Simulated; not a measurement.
# Single-point calculation of CdTe

- system: CdTe (P6₃/mmc, 4 atoms in the cell)
- method: DFT, LDA, plane waves, PAW

The structure was built on a prototype by a generator. The geometry comes from this level: r2SCAN.

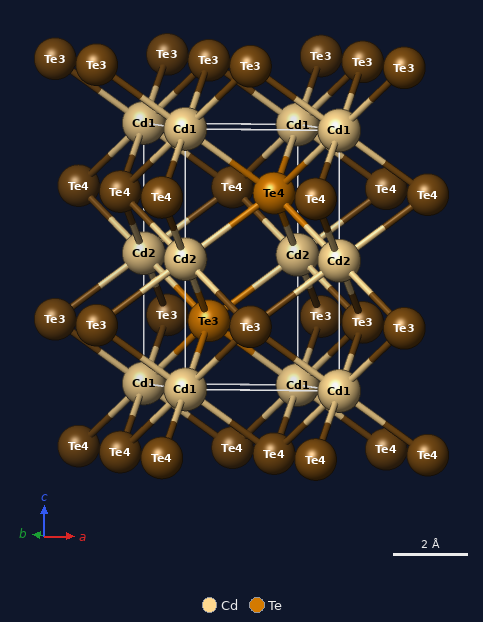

*The input geometry (ball-and-stick view of the cell of the calculation, seen at an oblique angle; neighbours outside the cell are drawn fainter; atoms are numbered from 1 in the order of the input). An atom can appear more than once, as a periodic image.*

## The input
```yaml
crystal:
  lattice:
    - [4.314984654, 0.0, 0.0]
    - [-2.157492327, 3.7368863273, 0.0]
    - [0.0, 0.0, 7.0705359074]
  atoms:
    - { symbol: Cd, position: [0.0, 0.0, 0.0] }
    - { symbol: Cd, position: [0.0, 0.0, 0.5] }
    - { symbol: Te, position: [0.3333333333, 0.6666666667, 0.25] }
    - { symbol: Te, position: [0.6666666667, 0.3333333333, 0.75] }
kpoints:
  mp_grid: { grid: [6, 6, 2] }
hamiltonian:
  xc: lda
scf:
  occupations: { method: fermi_dirac, width: 0.02 }
output:
  optics:
    e_range: [0.5, 10]
    de: 0.05
    sigma: 0.25
    scissors: 0
    scheme: fermi_dirac
    drude_damping: 0.1
    bands: { spectra_wanted_up_to: 10 }
    eta: 0.1
```

Launch command:
```bash
dft run input.yaml --threads 4 --pin off --max-ram 3686MiB --backend cpu --events-out ev --progress --plain --runs-dir out
```

## Log
```
Error: YAML parse error: error: line 26 column 5: unknown field `eta`, expected one of e_range, de, sigma, scheme, scissors, drude_damping, nscf_kmesh, kdotp_interpolation, bands, direct_gap_floor, off_mesh_gap_check, smearing_carriers
  --> <input>:26:5
   |
24 |     drude_damping: 0.1
25 |     bands: { spectra_wanted_up_to: 10 }
26 |     eta: 0.1
   |     ^ unknown field `eta`, expected one of e_range, de, sigma, scheme, scissors, drude_damping, nscf_kmesh, kdotp_interpolation, bands, direct_gap_floor, off_mesh_gap_check, smearing_carriers
27 | checkpoint: { write: ck, compress: false, write_wavefunctions: false,…
   |
```

## What the run reported

| quantity | value |
| --- | --- |
| outcome | refused by the program |
| space group (tolerance 0.01 Å) | P6₃/mmc (194) |
| hardware | 4 threads of Arm Neoverse V1, 24 GiB of memory available, shared host |

## What went wrong

Some settings of this run were drawn to be unusual or wrong. The program refused the input: “YAML parse error: error: line 26 column 5: unknown field `eta`, expected one of e_range, de, sigma, scheme, scissors, drude_damping, nscf_kmesh, kdotp_interpolation, bands, direct_gap_floor, off_mesh_gap_check, smearing_carriers --> <input>:26:5 | 24 | drude_damping: 0.1 25 | bands: { spectra_wanted_up_to: 10 } 26 | …”

The run behind this (4 atoms in its input) lasted 0.02 s of wall time on 4 threads of Arm Neoverse V1. The machine was shared, so the time is rough. The program was a development build.
